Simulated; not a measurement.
# Where Si sits on Rh(100)

Si atoms on one face of a Rh(100) slab of four planes, one for every four atoms of the outermost plane. The atoms were relaxed with r²SCAN. Deeper planes are drawn paler.

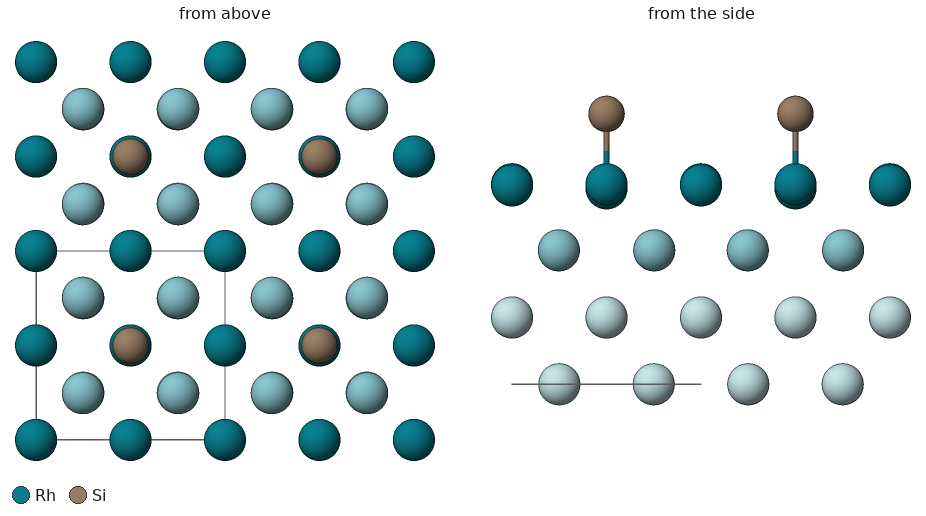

Each Si sits on top of one atom, 2.04 Å above the outermost plane of Rh, with Si–Rh distances of 2.12 Å. Whether another site would be lower in energy isn't told by this run.

Measured cost: 9.5 min on 4 threads of Arm Neoverse V1, shared host (relaxation of atoms and DOS, r2SCAN, SiRh16, 17 atoms, k-mesh 6×6×1, cutoff 500 eV).
